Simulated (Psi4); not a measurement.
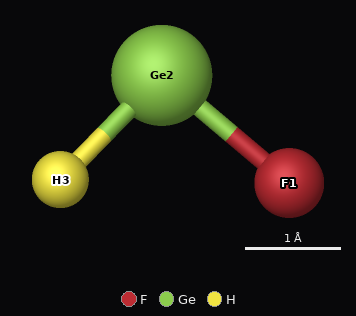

*The structure (ball-and-stick view, seen at a tilt; atoms are numbered from 1 in the order of the input). Sticks mark near contacts.*

**Single-point calculation of GeHF**

The run: single-point calculation of GeHF, SMILES [F][GeH]. Method and program: r2SCAN/def2-TZVP, RKS (Psi4 1.11).

The geometry comes from this level: PBE0-D4/def2-TZVP.

### Input file (job.dat)
```
memory 1600 MB

molecule system {
  0 1
  F      0.672100     1.012600     0.469700
  Ge    -0.657900     0.195200    -0.335600
  H     -0.025200    -1.272700    -0.147400
  symmetry c1
}

set globals {
  basis def2-TZVP
  scf_type df
  scf_initial_accelerator ediis
}

result, w = energy('r2scan', return_wfn=True)
```

Run as:
```bash
psi4 -n 1 job.dat job.out
```

### Log
```
Psi4 1.11 release

   => Loading Basis Set <=

    Name: DEF2-TZVP
    Role: ORBITAL
    Keyword: BASIS

         ---------------------------------------------------------
                                   SCF
                              RKS Reference
                        1 Threads,   1525 MiB Core
         ---------------------------------------------------------

  ==> Geometry <==

    Molecular point group: c1
    Full point group: Cs

    Geometry (in Angstrom), charge = 0, multiplicity = 1:

       Center              X                  Y                   Z               Mass
    ------------   -----------------  -----------------  -----------------  -----------------
         F            1.231923120190     0.670657292439    -0.000000000000    18.998403162730
         GE          -0.321046098936    -0.150218736233     0.000000000000    73.921177761000
         H            0.324990584252    -1.624361044145    -0.000000000000     1.007825032230

  Running in c1 symmetry.

  Rotational constants: A =      6.59596  B =      0.35963  C =      0.34104 [cm^-1]
  Rotational constants: A = 197741.99294  B =  10781.45790  C =  10224.01539 [MHz]
  Nuclear repulsion =   99.212640357430828

  Charge       = 0
  Multiplicity = 1
  Electrons    = 42
  Nalpha       = 21
  Nbeta        = 21

  ==> Algorithm <==

  SCF Algorithm Type is DF.
  DIIS enabled.
  MOM disabled.
  Fractional occupation disabled.
  Guess Type is SAD.
  Energy threshold   = 1.00e-06
  Density threshold  = 1.00e-06
  Integral threshold = 1.00e-12

  ==> Primary Basis <==

  Basis Set: DEF2-TZVP
    Blend: DEF2-TZVP
    Number of shells: 31
    Number of basis functions: 85
    Number of Cartesian functions: 97
    Spherical Harmonics?: true
    Max angular momentum: 3

  ==> DFT Potential <==

   => LibXC <=

    Version 7.1.2

   => Composite Functional: R2SCAN <=

    r2SCAN Meta-GGA XC Functional  (0.1021/acs.jpclett.0c02405)

    Deriv               =              1
    GGA                 =           TRUE
    Meta                =           TRUE

    Exchange Hybrid     =          FALSE
    MP2 Hybrid          =          FALSE

   => Exchange Functionals <=

    1.0000   XC_MGGA_X_R2SCAN

   => Correlation Functionals <=

    1.0000   XC_MGGA_C_R2SCAN

   => LibXC Density Thresholds  <==

    XC_MGGA_C_R2SCAN:  1.00E-15
    XC_MGGA_X_R2SCAN:  1.00E-11

   => Molecular Quadrature <=

    Radial Scheme          =       TREUTLER
    Pruning Scheme         =           NONE
    Nuclear Scheme         =       TREUTLER

    Blocking Scheme        =         OCTREE
    BS radius alpha        =              1
    Pruning alpha          =              1
    Radial Points          =             75
    Spherical Points       =            302
    Total Points           =          64994
    Total Blocks           =            550
    Max Points             =            256
    Max Functions          =             84
    Weights Tolerance      =       1.00E-15

   => Loading Basis Set <=

    Name: (DEF2-TZVP AUX)
    Role: JKFIT
    Keyword: DF_BASIS_SCF

  ==> Integral Setup <==

  DFHelper Memory: AOs need 0.022 GiB; user supplied 0.794 GiB.
  SCF_SUBTYPE=INCORE selected. In-core MEM_DF algorithm will be used.
  Using in-core AOs.

  ==> MemDFJK: Density-Fitted J/K Matrices <==

    J tasked:                   Yes
    K tasked:                    No
    wK tasked:                   No
    Memory [MiB]:               813
    Algorithm:                 Core
    Schwarz Cutoff:           1E-12
    Mask sparsity (%):       0.5260
    Fitting Condition:        1E-10

   => Auxiliary Basis Set <=

  Basis Set: (DEF2-TZVP AUX)
    Blend: DEF2-UNIVERSAL-JKFIT
    Number of shells: 91
    Number of basis functions: 361
    Number of Cartesian functions: 484
    Spherical Harmonics?: true
    Max angular momentum: 5

  Cached 100.0% of DFT collocation blocks in 0.324 [GiB].

  Minimum eigenvalue in the overlap matrix is 8.2719041980E-03.
  Reciprocal condition number of the overlap matrix is 2.0011175371E-03.
    Using symmetric orthogonalization.

  ==> Pre-Iterations <==

  SCF Guess: Superposition of Atomic Densities via on-the-fly atomic UHF (no occupation information).

   -------------------------
    Irrep   Nso     Nmo
   -------------------------
     A         85      85
   -------------------------
    Total      85      85
   -------------------------

  ==> Iterations <==

                           Total Energy        Delta E     RMS |[F,P]|

   @DF-RKS iter SAD: -2174.04137748514313   -2.17404e+03   0.00000e+00
   @DF-RKS iter   1: -2176.00043546771758   -1.95906e+00   3.57928e-02 DIIS/EDIIS
   @DF-RKS iter   2: -2171.36446213101408    4.63597e+00   8.07969e-02 DIIS/EDIIS
   @DF-RKS iter   3: -2177.29468681290246   -5.93022e+00   1.24213e-02 DIIS/EDIIS
   @DF-RKS iter   4: -2177.43819801635073   -1.43511e-01   1.19663e-03 DIIS/EDIIS
   @DF-RKS iter   5: -2177.43877094927620   -5.72933e-04   7.40428e-04 DIIS/EDIIS
   @DF-RKS iter   6: -2177.44006636764880   -1.29542e-03   1.13588e-04 DIIS/EDIIS
   @DF-RKS iter   7: -2177.44011111928103   -4.47516e-05   1.87455e-05 DIIS
   @DF-RKS iter   8: -2177.44011269873226   -1.57945e-06   4.49552e-06 DIIS
   @DF-RKS iter   9: -2177.44011280470204   -1.05970e-07   8.36172e-07 DIIS
  Energy and wave function converged.

  ==> Post-Iterations <==

   Electrons on quadrature grid:
      Ntotal   =   41.9999936950 ; deviation = -6.305e-06

    Orbital Energies [Eh]
    ---------------------

    Doubly Occupied:

       1A   -398.179720     2A    -49.617839     3A    -44.110475
       4A    -44.107752     5A    -44.106164     6A    -24.459696
       7A     -6.187815     8A     -4.346396     9A     -4.338040
      10A     -4.331451    11A     -1.172084    12A     -1.154559
      13A     -1.150230    14A     -1.149415    15A     -1.142982
      16A     -1.087115    17A     -0.500967    18A     -0.379976
      19A     -0.371563    20A     -0.356062    21A     -0.234178

    Virtual:

      22A     -0.130770    23A     -0.020494    24A      0.044766
      25A      0.174862    26A      0.178113    27A      0.226226
      28A      0.241346    29A      0.262489    30A      0.278722
      31A      0.313303    32A      0.362797    33A      0.423851
      34A      0.453362    35A      0.606860    36A      0.676780
      37A      0.697969    38A      0.865636    39A      0.874804
      40A      0.874819    41A      0.915573    42A      0.966048
      43A      0.969804    44A      0.992217    45A      1.012504
      46A      1.017201    47A      1.103502    48A      1.120438
      49A      1.233862    50A      1.311733    51A      1.804952
      52A      1.810233    53A      2.024887    54A      2.055054
      55A      2.177599    56A      2.336914    57A      2.391585
      58A      2.427524    59A      2.514443    60A      2.638621
      61A      2.663403    62A      2.695499    63A      2.727038
      64A      2.865845    65A      3.293403    66A      3.328662
      67A      3.438812    68A      3.661656    69A      3.893786
      70A      3.985076    71A      4.520733    72A      5.344094
      73A      6.987229    74A      6.987482    75A      6.987695
      76A      6.993253    77A      7.022027    78A      7.029680
      79A      7.063874    80A      8.362536    81A      8.372321
      82A      8.584673    83A      8.602342    84A      8.947682
      85A     56.897134

    Final Occupation by Irrep:
              A
    DOCC [    21 ]
    NA   [    21 ]
    NB   [    21 ]

  @DF-RKS Final Energy: -2177.44011280470204

   => Energetics <=

    Nuclear Repulsion Energy =             99.2126403574308284
    One-Electron Energy =               -3232.5536828811764281
    Two-Electron Energy =                1045.7332974817190916
    DFT Exchange-Correlation Energy =     -89.8323677626752897
    Empirical Dispersion Energy =           0.0000000000000000
    VV10 Nonlocal Energy =                  0.0000000000000000
    Total Energy =                      -2177.4401128047020393

Computation Completed

Properties will be evaluated at   0.000000,   0.000000,   0.000000 [a0]

Properties computed using the SCF density matrix

 Multipole Moments:

 ------------------------------------------------------------------------------------
     Multipole            Electronic (a.u.)      Nuclear  (a.u.)        Total (a.u.)
 ------------------------------------------------------------------------------------

 L = 1.  Multiply by 2.5417464519 to convert [e a0] to [Debye]
 Dipole X            :         -2.7747524            2.1520645           -0.6226878
 Dipole Y            :          0.4556921           -0.7472827           -0.2915906
 Dipole Z            :          0.0000000           -0.0000000            0.0000000
 Magnitude           :                                                    0.6875792

 ------------------------------------------------------------------------------------

	total time  =          4 seconds =       0.07 minutes

    Psi4 run time: 0:00:03.78
```

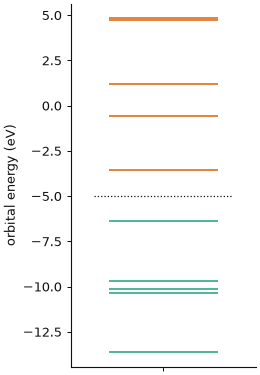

*Orbital energies near the frontier; the dotted line parts filled from empty levels, and levels within 0.02 eV of each other stand side by side.*

Highest filled −6.37 eV, lowest empty −3.56 eV, 2.81 eV apart.

### Summary

- outcome: converged
- total energy: −2177.440113 hartree
- basis functions: 85
- HOMO: −6.37 eV
- LUMO: −3.56 eV
- dipole moment: 1.75 D
- hardware: 1 thread of Intel Xeon (Sapphire Rapids), 16 GiB of memory available, shared host
- wall time: 4.8 s
- peak memory: 0.58 GiB
